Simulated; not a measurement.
# A two-dimensional sheet of Mo₂C of the M2X type: a line through a two-coordinate scan

How does the energy of a two-dimensional sheet of Mo₂C of the M2X type (3 atoms in the cell) vary with thickness: height of Mo1 above Mo2, all heights scaled alike, at lattice constant a of the sheet (both vectors scaled alike) = 2.653 Å?

Program: an electronic-structure code. Level of theory: DFT PBE+D3(BJ), scalar-relativistic, plane waves, PAW. These are calculated values, not measurements.

20 further runs of the same task are left out: 20 set aside as unsound or not needed.

## Step 1: The starting structure

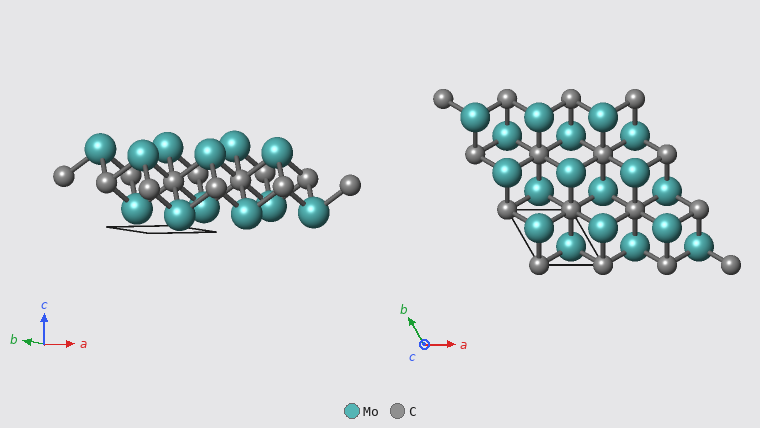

The starting structure, seen from the side (left, normal up) and from above (right) (molybdenum teal, carbon grey; 3×3 surface cells (two deep in side views), with atoms on the cell's edges repeated; the outline under the slab is one cell, and the vacuum is left out).

Coordinates:

```cif
data_structure
_symmetry_space_group_name_H-M 'P 1'
_symmetry_Int_Tables_number 1
_cell_length_a 2.6530
_cell_length_b 2.6530
_cell_length_c 30.0000
_cell_angle_alpha 90.000
_cell_angle_beta 90.000
_cell_angle_gamma 120.000
_cell_volume 182.86
loop_
_atom_site_label
_atom_site_type_symbol
_atom_site_fract_x
_atom_site_fract_y
_atom_site_fract_z
_atom_site_occupancy
Mo1 Mo 0.33333 0.66667 0.53807 1
Mo2 Mo 0.66667 0.33333 0.46193 1
C1 C 0.00000 0.00000 0.50000 1
```

This is the geometry of the first run shown, built on a cell relaxed beforehand with the same method.

## Step 2: Plan of the line

Atoms count from 1 in the order of the input.

The lattice constant and the thickness of a sheet are varied, nothing relaxed.

The axes are (1) lattice constant a of the sheet (both vectors scaled alike): 7 values from 2.653 to 3.114 Å; (2) thickness: height of Mo1 above Mo2, all heights scaled alike: 7 values from 2.284 to 2.814 Å.

Nothing else is relaxed. Points are written as (first, second).

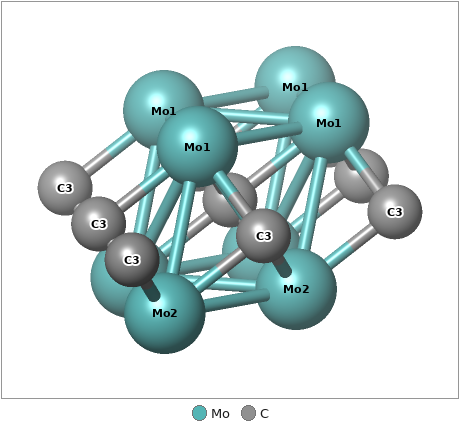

The geometry at (2.653 Å, 2.284 Å).

## Step 3: Grid point (2.653 Å, 2.284 Å)

The sheet is isolated along c: the input cuts the Coulomb interaction between periodic copies.

Contents of input.yaml:

```yaml
crystal:
  lattice:
    - [2.653, 0.0, 0.0]
    - [-1.3265, 2.2975653962, 0.0]
    - [0.0, 0.0, 30.0]
  atoms:
    - { symbol: Mo, position: [0.3333333333, 0.6666666667, 0.5380666667] }
    - { symbol: Mo, position: [0.6666666667, 0.3333333333, 0.4619333333] }
    - { symbol: C, position: [0.0, 0.0, 0.5] }
  periodic: [true, true, false]
basis:
  ecutwfc: 420
kpoints:
  mp_grid: { grid: [18, 18, 1] }
hamiltonian:
  xc: pbe
  dispersion: d3bj
scf:
  occupations: { method: gaussian, width: 0.1 }
output:
  forces: true
  stress: true
  eigenvalues: true
```

On the command line:

```
> dft run input.yaml --threads 1 --pin off --max-ram 3072MiB --backend cpu --events-out ev --progress --plain --runs-dir out
```

Standard output, cut to the lines that bear on the results:

```text
Warning: RAYON_NUM_THREADS=1 ignored (pool sized by the plan → 1); use --threads N
[...]
Pseudopotentials: kind: paw
Pseudopotential: Mo, paw, valence charge 14, recommended cutoff 420 eV (normal), Mo.paw
Pseudopotential: C, paw, valence charge 4, recommended cutoff 420 eV (normal), C.paw
Functional definition: PBE
[...]
Crystal: 3 atoms, lattice volume = 182.863 Å³
Basis set: ecut = 420 eV, 3659 PW (Γ), exchange–correlation on 36×36×432 points (8 copies of the dense FFT grid, shifted against one another)
Bands: 20, of which v1, the nominal top of the filled ones, is band 16 counted from 1 (15 counted from 0)
Symmetry: 12 space group operations
Space group: P-3m1 (ITA 164), of the structure as read, at distance tolerance 5.7e-5 Å
k-points: 37 of 324
[...]
SCF iter   1: F=—  HF=-10158.665133 eV  |F-HF|=—  |Δ(HF+E_count)|=         —  Δρ=9.15e-3  dr2=5.20e-1  ethr=1.77e-3  ⟨swp⟩=12.3  Hψ=6675  notcnv=0
[...]
SCF iter   7: F=-10158.587311 eV  HF=-10158.587310 eV  |F-HF|=2.26e-7  |Δ(HF+E_count)|=   2.37e-6  Δρ=7.41e-6  dr2=8.70e-8  ethr=3.13e-10  ⟨swp⟩=17.4  Hψ=6366  notcnv=0
[...]
SCF converged after 7 iterations
Free energy (F): -10158.587311 eV
[...]
E sigma→0 (E₀):  -10158.583389 eV
Entropy (-TS):   -0.007844 eV (-2.615 meV/atom)
Fermi energy:    -4.919850 eV
[...]
--- Forces (eV/Å), atoms counted from 1 ---
  atom   1  Mo     0.00000000     0.00000000     8.22753840
  atom   2  Mo    -0.00000000    -0.00000000    -8.22753840
  atom   3  C      0.00000000     0.00000000     0.00000000
[...]
--- 2D stress c σ (N/m, compression-positive) ---
       65.936187       0.000000       0.000000
        0.000000      65.936187       0.000000
        0.000000       0.000000       0.000000
  P = ½ c Tr σ = 65.9362 N/m
--- Band table (eV; the first three rows and the last of 37) ---
  k-point 0: bands = ["-66.3177", "-66.1096", "-41.2937", "-40.0351", "-39.4408", "-39.4408", "-39.3572", "-39.3572", "-18.4157", "-13.6962", "-10.8388", "-10.8388", "-8.5866", "-6.6794", "-6.6794", "-6.0809", "-5.7978", "-4.1842", "-4.1842", "-3.2200"]
[...]
```

Run time: 6.8 s. Hardware: 1 thread of Intel Xeon Platinum 8124M at 3.00GHz (Skylake/Cascade Lake), shared host; peak memory 0.47 GiB.

This gives work function 4.92 eV.

## Step 4: Grid point (2.653 Å, 2.372 Å)

Edit input.yaml of step 3 so:

```diff
@@ -6,4 +6,4 @@
   atoms:
-    - { symbol: Mo, position: [0.3333333333, 0.6666666667, 0.5380666667] }
-    - { symbol: Mo, position: [0.6666666667, 0.3333333333, 0.4619333333] }
+    - { symbol: Mo, position: [0.3333333333, 0.6666666667, 0.5395333333] }
+    - { symbol: Mo, position: [0.6666666667, 0.3333333333, 0.4604666667] }
     - { symbol: C, position: [0.0, 0.0, 0.5] }
```

On the command line:

```
> dft run input.yaml --threads 1 --pin off --max-ram 3072MiB --backend cpu --events-out ev --progress --plain --runs-dir out
```

Standard output, cut to the lines that bear on the results:

```text
Warning: RAYON_NUM_THREADS=1 ignored (pool sized by the plan → 1); use --threads N
[...]
[... 4 set-up lines as earlier in the session ...]
[...]
Crystal: 3 atoms, lattice volume = 182.863 Å³
Basis set: ecut = 420 eV, 3659 PW (Γ), exchange–correlation on 36×36×432 points (8 copies of the dense FFT grid, shifted against one another)
Bands: 20, of which v1, the nominal top of the filled ones, is band 16 counted from 1 (15 counted from 0)
[... 2 set-up lines as earlier in the session ...]
k-points: 37 of 324
[...]
SCF iter   1: F=—  HF=-10159.263706 eV  |F-HF|=—  |Δ(HF+E_count)|=         —  Δρ=7.53e-3  dr2=2.11e-1  ethr=1.77e-3  ⟨swp⟩=12.4  Hψ=6681  notcnv=0
[...]
SCF iter   7: F=-10159.235744 eV  HF=-10159.235744 eV  |F-HF|=2.22e-7  |Δ(HF+E_count)|=   1.80e-6  Δρ=6.00e-6  dr2=4.99e-8  ethr=3.13e-10  ⟨swp⟩=12.9  Hψ=6424  notcnv=0
[...]
SCF converged after 7 iterations
Free energy (F): -10159.235744 eV
[...]
E sigma→0 (E₀):  -10159.232107 eV
Entropy (-TS):   -0.007275 eV (-2.425 meV/atom)
Fermi energy:    -4.887884 eV
[...]
--- Forces (eV/Å), atoms counted from 1 ---
  atom   1  Mo     0.00000000     0.00000000     6.49041419
  atom   2  Mo    -0.00000000     0.00000000    -6.49041419
  atom   3  C     -0.00000000    -0.00000000     0.00000000
[...]
--- 2D stress c σ (N/m, compression-positive) ---
       57.850909       0.000000       0.000000
        0.000000      57.850909       0.000000
        0.000000       0.000000       0.000000
  P = ½ c Tr σ = 57.8509 N/m
--- Band table (eV; the first three rows and the last of 37) ---
  k-point 0: bands = ["-66.2421", "-66.0884", "-41.1241", "-40.0805", "-39.3566", "-39.3566", "-39.2970", "-39.2970", "-18.4136", "-13.3493", "-10.2411", "-10.2411", "-8.7668", "-6.4795", "-6.4795", "-6.0572", "-5.7948", "-3.9841", "-3.9841", "-3.3152"]
[...]
```

It took 7.3 s on 1 thread of Intel Xeon Platinum 8124M at 3.00GHz (Skylake/Cascade Lake), shared host; peak memory 0.47 GiB.

This gives work function 4.89 eV.

## Step 5: A further run, with the input changed

Edit input.yaml of step 4 so:

```diff
@@ -19,5 +19,7 @@
   occupations: { method: gaussian, width: 0.1 }
+  max_iter: 75
 output:
   forces: true
+  eigenvalues: true
   stress: true
-  eigenvalues: true
+accuracy: [1, 2]
```

On the command line:

```
> dft run input.yaml --threads 1 --pin off --max-ram 3072MiB --backend cpu --events-out ev --progress --plain --runs-dir out
```

Standard output:

```text
Error: YAML parse error: error: line 25 column 11: expected string scalar
  --> <input>:25:11
   |
23 |   eigenvalues: true
24 |   stress: true
25 | accuracy: [1, 2]
   |           ^ expected string scalar
```

Run time: 0.03 s. Hardware: 1 thread of Intel Xeon Platinum 8124M at 3.00GHz (Skylake/Cascade Lake), shared host; peak memory 0.027 GiB.

## Step 6: Diagnosis

The program refused the input before any cycle. It says: «line 25 column 11: expected string scalar»

The suspect setting: accuracy is [1, 2]. The key wants another kind of value (number, word, list or true/false) than the one typed.

The cure: delete accuracy (the default then holds).

## Step 7: Grid point (2.653 Å, 2.460 Å)

Edit input.yaml of step 4 so:

```diff
@@ -6,4 +6,4 @@
   atoms:
-    - { symbol: Mo, position: [0.3333333333, 0.6666666667, 0.5395333333] }
-    - { symbol: Mo, position: [0.6666666667, 0.3333333333, 0.4604666667] }
+    - { symbol: Mo, position: [0.3333333333, 0.6666666667, 0.541] }
+    - { symbol: Mo, position: [0.6666666667, 0.3333333333, 0.459] }
     - { symbol: C, position: [0.0, 0.0, 0.5] }
```

On the command line:

```
> dft run input.yaml --threads 1 --pin off --max-ram 3072MiB --backend cpu --events-out ev --progress --plain --runs-dir out
```

Standard output, cut to the lines that bear on the results:

```text
[...]
SCF converged after 7 iterations
Free energy (F): -10159.731824 eV
[...]
E sigma→0 (E₀):  -10159.727197 eV
Entropy (-TS):   -0.009255 eV (-3.085 meV/atom)
Fermi energy:    -4.860198 eV
[...]
--- Forces (eV/Å), atoms counted from 1 ---
  atom   1  Mo     0.00000000     0.00000000     4.82843214
  atom   2  Mo    -0.00000000     0.00000000    -4.82843214
  atom   3  C      0.00000000    -0.00000000     0.00000000
[...]
--- 2D stress c σ (N/m, compression-positive) ---
       51.213396       0.000000       0.000000
        0.000000      51.213396       0.000000
        0.000000       0.000000       0.000000
  P = ½ c Tr σ = 51.2134 N/m
--- Band table (eV; the first three rows and the last of 37) ---
  k-point 0: bands = ["-66.2031", "-66.0900", "-40.9963", "-40.1369", "-39.3084", "-39.3084", "-39.2662", "-39.2662", "-18.4240", "-13.0575", "-9.7009", "-9.7009", "-8.9267", "-6.3366", "-6.3366", "-6.0450", "-5.7955", "-3.8024", "-3.8024", "-3.4057"]
[...]
```

It took 6.7 s on 1 thread of Intel Xeon Platinum 8124M at 3.00GHz (Skylake/Cascade Lake), shared host; peak memory 0.47 GiB.

Read from this run: work function 4.86 eV.

## Step 8: Grid point (2.653 Å, 2.549 Å)

Edit input.yaml of step 7 so:

```diff
@@ -6,4 +6,4 @@
   atoms:
-    - { symbol: Mo, position: [0.3333333333, 0.6666666667, 0.541] }
-    - { symbol: Mo, position: [0.6666666667, 0.3333333333, 0.459] }
+    - { symbol: Mo, position: [0.3333333333, 0.6666666667, 0.5424833333] }
+    - { symbol: Mo, position: [0.6666666667, 0.3333333333, 0.4575166667] }
     - { symbol: C, position: [0.0, 0.0, 0.5] }
```

On the command line:

```
> dft run input.yaml --threads 1 --pin off --max-ram 3072MiB --backend cpu --events-out ev --progress --plain --runs-dir out
```

Standard output, cut to the lines that bear on the results:

```text
Warning: RAYON_NUM_THREADS=1 ignored (pool sized by the plan → 1); use --threads N
[...]
[... 4 set-up lines as earlier in the session ...]
[...]
Crystal: 3 atoms, lattice volume = 182.863 Å³
Basis set: ecut = 420 eV, 3659 PW (Γ), exchange–correlation on 36×36×432 points (8 copies of the dense FFT grid, shifted against one another)
Bands: 20, of which v1, the nominal top of the filled ones, is band 16 counted from 1 (15 counted from 0)
[... 2 set-up lines as earlier in the session ...]
k-points: 37 of 324
[...]
SCF iter   1: F=—  HF=-10160.092759 eV  |F-HF|=—  |Δ(HF+E_count)|=         —  Δρ=5.78e-3  dr2=3.42e-2  ethr=1.77e-3  ⟨swp⟩=12.4  Hψ=6470  notcnv=0
[...]
SCF iter   7: F=-10160.094226 eV  HF=-10160.094226 eV  |F-HF|=4.94e-8  |Δ(HF+E_count)|=   3.44e-7  Δρ=5.84e-6  dr2=4.47e-8  ethr=3.13e-10  ⟨swp⟩=12.2  Hψ=6333  notcnv=0
[...]
SCF converged after 7 iterations
Free energy (F): -10160.094226 eV
[...]
E sigma→0 (E₀):  -10160.090637 eV
Entropy (-TS):   -0.007179 eV (-2.393 meV/atom)
Fermi energy:    -4.840773 eV
[...]
--- Forces (eV/Å), atoms counted from 1 ---
  atom   1  Mo     0.00000000    -0.00000000     3.33646137
  atom   2  Mo    -0.00000000     0.00000000    -3.33646137
  atom   3  C      0.00000000    -0.00000000     0.00000000
[...]
--- 2D stress c σ (N/m, compression-positive) ---
       45.549157       0.000000       0.000000
        0.000000      45.549157       0.000000
        0.000000       0.000000       0.000000
  P = ½ c Tr σ = 45.5492 N/m
--- Band table (eV; the first three rows and the last of 37) ---
  k-point 0: bands = ["-66.1757", "-66.0931", "-40.8844", "-40.1828", "-39.2724", "-39.2724", "-39.2427", "-39.2427", "-18.4197", "-12.7918", "-9.1899", "-9.1899", "-9.0535", "-6.2193", "-6.2193", "-6.0323", "-5.7884", "-3.6231", "-3.6231", "-3.4733"]
[...]
```

Wall time 6.8 s (1 thread of Intel Xeon Platinum 8124M at 3.00GHz (Skylake/Cascade Lake), shared host); peak memory 0.47 GiB.

This gives work function 4.84 eV.

## Step 9: Changed: lower_state_search standard

Edit input.yaml of step 8 so:

```diff
@@ -19,5 +19,6 @@
   occupations: { method: gaussian, width: 0.1 }
+  lower_state_search: standard
 output:
   forces: true
+  eigenvalues: true
   stress: true
-  eigenvalues: true
```

On the command line:

```
> dft run input.yaml --threads 1 --pin off --max-ram 3072MiB --backend cpu --events-out ev --progress --plain --runs-dir out
```

Standard output, cut to the lines that bear on the results:

```text
Warning: RAYON_NUM_THREADS=1 ignored (pool sized by the plan → 1); use --threads N
[...]
[... 4 set-up lines as earlier in the session ...]
[...]
Crystal: 3 atoms, lattice volume = 182.863 Å³
Basis set: ecut = 420 eV, 3659 PW (Γ), exchange–correlation on 36×36×432 points (8 copies of the dense FFT grid, shifted against one another)
Bands: 20, of which v1, the nominal top of the filled ones, is band 16 counted from 1 (15 counted from 0)
[... 2 set-up lines as earlier in the session ...]
k-points: 37 of 324
[...]
SCF iter   1: F=—  HF=-10160.092759 eV  |F-HF|=—  |Δ(HF+E_count)|=         —  Δρ=5.78e-3  dr2=3.42e-2  ethr=1.77e-3  ⟨swp⟩=12.4  Hψ=6470  notcnv=0
[...]
SCF iter   7: F=-10160.094226 eV  HF=-10160.094226 eV  |F-HF|=4.94e-8  |Δ(HF+E_count)|=   3.44e-7  Δρ=5.84e-6  dr2=4.47e-8  ethr=3.13e-10  ⟨swp⟩=12.2  Hψ=6333  notcnv=0
[...]
SCF converged after 7 iterations
Free energy (F): -10160.094226 eV
[...]
E sigma→0 (E₀):  -10160.090637 eV
Entropy (-TS):   -0.007179 eV (-2.393 meV/atom)
Fermi energy:    -4.840773 eV
[...]
--- Forces (eV/Å), atoms counted from 1 ---
  atom   1  Mo     0.00000000    -0.00000000     3.33646137
  atom   2  Mo    -0.00000000     0.00000000    -3.33646137
  atom   3  C      0.00000000    -0.00000000     0.00000000
[...]
--- 2D stress c σ (N/m, compression-positive) ---
       45.549157       0.000000       0.000000
        0.000000      45.549157       0.000000
        0.000000       0.000000       0.000000
  P = ½ c Tr σ = 45.5492 N/m
--- Band table (eV; the first three rows and the last of 37) ---
  k-point 0: bands = ["-66.1757", "-66.0931", "-40.8844", "-40.1828", "-39.2724", "-39.2724", "-39.2427", "-39.2427", "-18.4197", "-12.7918", "-9.1899", "-9.1899", "-9.0535", "-6.2193", "-6.2193", "-6.0323", "-5.7884", "-3.6231", "-3.6231", "-3.4733"]
[...]
```

It took 7.5 s on 1 thread of Intel Xeon Platinum 8124M at 3.00GHz (Skylake/Cascade Lake), shared host; peak memory 0.47 GiB.

```csv
run,ending,energy change,gap (eV),force (eV/Å),cycles,time
step 8,converged,0,0.00,3.34,7,6.8 s
variant,converged,0.0 meV/atom,0.00,3.34,7,7.5 s
```

The changed input (search for lower states) leaves the energy the same to the digits printed.

## Step 10: Point (2.653 Å, 2.637 Å)

Edit input.yaml of step 8 so:

```diff
@@ -6,4 +6,4 @@
   atoms:
-    - { symbol: Mo, position: [0.3333333333, 0.6666666667, 0.5424833333] }
-    - { symbol: Mo, position: [0.6666666667, 0.3333333333, 0.4575166667] }
+    - { symbol: Mo, position: [0.3333333333, 0.6666666667, 0.54395] }
+    - { symbol: Mo, position: [0.6666666667, 0.3333333333, 0.45605] }
     - { symbol: C, position: [0.0, 0.0, 0.5] }
```

On the command line:

```
> dft run input.yaml --threads 1 --pin off --max-ram 3072MiB --backend cpu --events-out ev --progress --plain --runs-dir out
```

Standard output, cut to the lines that bear on the results:

```text
[...]
SCF converged after 7 iterations
Free energy (F): -10160.328128 eV
[...]
E sigma→0 (E₀):  -10160.323806 eV
Entropy (-TS):   -0.008644 eV (-2.881 meV/atom)
Fermi energy:    -4.858749 eV
[...]
--- Forces (eV/Å), atoms counted from 1 ---
  atom   1  Mo     0.00000000    -0.00000000     2.01909416
  atom   2  Mo    -0.00000000     0.00000000    -2.01909416
  atom   3  C      0.00000000     0.00000000     0.00000000
[...]
--- 2D stress c σ (N/m, compression-positive) ---
       40.832277       0.000000       0.000000
        0.000000      40.832277       0.000000
        0.000000       0.000000       0.000000
  P = ½ c Tr σ = 40.8323 N/m
--- Band table (eV; the first three rows and the last of 37) ---
  k-point 0: bands = ["-66.1414", "-66.0811", "-40.7779", "-40.2072", "-39.2285", "-39.2285", "-39.2077", "-39.2077", "-18.3859", "-12.5415", "-9.1384", "-8.7052", "-8.7052", "-6.1064", "-6.1064", "-6.0205", "-5.7748", "-3.5040", "-3.5040", "-3.4426"]
[...]
```

Wall time 6.6 s (1 thread of Intel Xeon Platinum 8124M at 3.00GHz (Skylake/Cascade Lake), shared host); peak memory 0.47 GiB.

Read from this run: work function 4.86 eV.

## Step 11: Point (2.653 Å, 2.725 Å)

Edit input.yaml of step 10 so:

```diff
@@ -6,4 +6,4 @@
   atoms:
-    - { symbol: Mo, position: [0.3333333333, 0.6666666667, 0.54395] }
-    - { symbol: Mo, position: [0.6666666667, 0.3333333333, 0.45605] }
+    - { symbol: Mo, position: [0.3333333333, 0.6666666667, 0.5454166667] }
+    - { symbol: Mo, position: [0.6666666667, 0.3333333333, 0.4545833333] }
     - { symbol: C, position: [0.0, 0.0, 0.5] }
```

On the command line:

```
> dft run input.yaml --threads 1 --pin off --max-ram 3072MiB --backend cpu --events-out ev --progress --plain --runs-dir out
```

Standard output, cut to the lines that bear on the results:

```text
[...]
SCF converged after 7 iterations
Free energy (F): -10160.456900 eV
[...]
E sigma→0 (E₀):  -10160.452648 eV
Entropy (-TS):   -0.008504 eV (-2.835 meV/atom)
Fermi energy:    -4.856499 eV
[...]
--- Forces (eV/Å), atoms counted from 1 ---
  atom   1  Mo     0.00000000    -0.00000000     0.93965793
  atom   2  Mo    -0.00000000     0.00000000    -0.93965793
  atom   3  C      0.00000000     0.00000000     0.00000000
[...]
--- 2D stress c σ (N/m, compression-positive) ---
       36.690596       0.000000       0.000000
       -0.000000      36.690596       0.000000
        0.000000       0.000000       0.000000
  P = ½ c Tr σ = 36.6906 N/m
--- Band table (eV; the first three rows and the last of 37) ---
  k-point 0: bands = ["-66.1062", "-66.0623", "-40.6753", "-40.2134", "-39.1857", "-39.1857", "-39.1711", "-39.1711", "-18.3312", "-12.3097", "-9.1947", "-8.2513", "-8.2513", "-6.0049", "-6.0027", "-6.0027", "-5.7474", "-3.6315", "-3.5077", "-3.5077"]
[...]
```

Run time: 6.6 s. Hardware: 1 thread of Intel Xeon Platinum 8124M at 3.00GHz (Skylake/Cascade Lake), shared host; peak memory 0.47 GiB.

This gives work function 4.86 eV.

## Step 12: Point (2.653 Å, 2.814 Å)

Edit input.yaml of step 11 so:

```diff
@@ -6,4 +6,4 @@
   atoms:
-    - { symbol: Mo, position: [0.3333333333, 0.6666666667, 0.5454166667] }
-    - { symbol: Mo, position: [0.6666666667, 0.3333333333, 0.4545833333] }
+    - { symbol: Mo, position: [0.3333333333, 0.6666666667, 0.5469] }
+    - { symbol: Mo, position: [0.6666666667, 0.3333333333, 0.4531] }
     - { symbol: C, position: [0.0, 0.0, 0.5] }
```

On the command line:

```
> dft run input.yaml --threads 1 --pin off --max-ram 3072MiB --backend cpu --events-out ev --progress --plain --runs-dir out
```

Standard output, cut to the lines that bear on the results:

```text
[...]
SCF converged after 7 iterations
Free energy (F): -10160.499664 eV
[...]
E sigma→0 (E₀):  -10160.494917 eV
Entropy (-TS):   -0.009493 eV (-3.164 meV/atom)
Fermi energy:    -4.893580 eV
[...]
--- Forces (eV/Å), atoms counted from 1 ---
  atom   1  Mo     0.00000000    -0.00000000     0.07607643
  atom   2  Mo     0.00000000     0.00000000    -0.07607643
  atom   3  C      0.00000000     0.00000000     0.00000000
[...]
--- 2D stress c σ (N/m, compression-positive) ---
       32.371420      -0.000000       0.000000
        0.000000      32.371420       0.000000
        0.000000       0.000000       0.000000
  P = ½ c Tr σ = 32.3714 N/m
--- Band table (eV; the first three rows and the last of 37) ---
  k-point 0: bands = ["-66.0989", "-66.0671", "-40.6000", "-40.2290", "-39.1755", "-39.1755", "-39.1653", "-39.1653", "-18.2775", "-12.1271", "-9.2642", "-7.8547", "-7.8547", "-6.0270", "-5.9424", "-5.9424", "-5.7458", "-4.0100", "-3.5168", "-3.5168"]
[...]
```

Wall time 6.7 s (1 thread of Intel Xeon Platinum 8124M at 3.00GHz (Skylake/Cascade Lake), shared host); peak memory 0.47 GiB.

From the log: work function 4.89 eV.

## Step 13: What came out

| thickness: height of Mo1 above Mo2, all heights scaled alike (Å) | step | energy (meV/atom) | slope (meV/atom per Å) | work function of the top face (eV) |
| --- | --- | --- | --- | --- |
| 2.284 | 3 | 637 | −2742 | 4.920 |
| 2.372 | 4 | 421 | −2163 | 4.888 |
| 2.460 | 7 | 256 | −1609 | 4.860 |
| 2.549 | 8 | 135 | −1112 | 4.841 |
| 2.637 | 10 | 57 | −673 | 4.859 |
| 2.725 | 11 | 14 | −313 | 4.856 |
| 2.814 | 12 | 0 | −25 | 4.894 |

Energies count from the lowest point of the line. Slopes come from the forces (and the stress, where the cell changes), not from differences of energies.

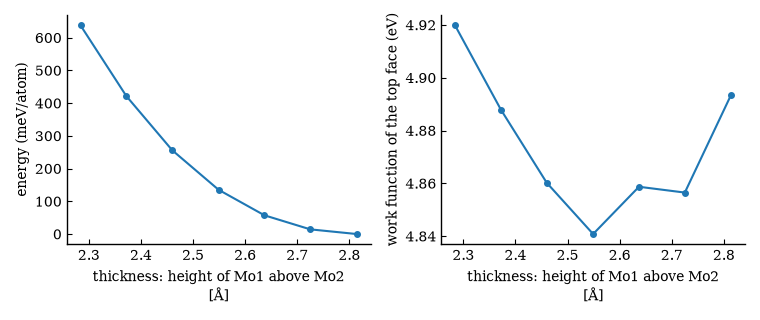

Energy and work function of the top face along the line.

```csv
run,outcome
"step 5, run with accuracy [1, 2] (against step 4)",refused
"step 9, run with lower_state_search standard (against step 8)",0.0 meV/atom
```

Along this line the energy keeps falling to 2.814 Å, the edge of the range. The highest point computed, at 2.284 Å, lies 637 meV/atom above the lowest. This is one cut through a surface in two coordinates; the map's lowest point lies off it.
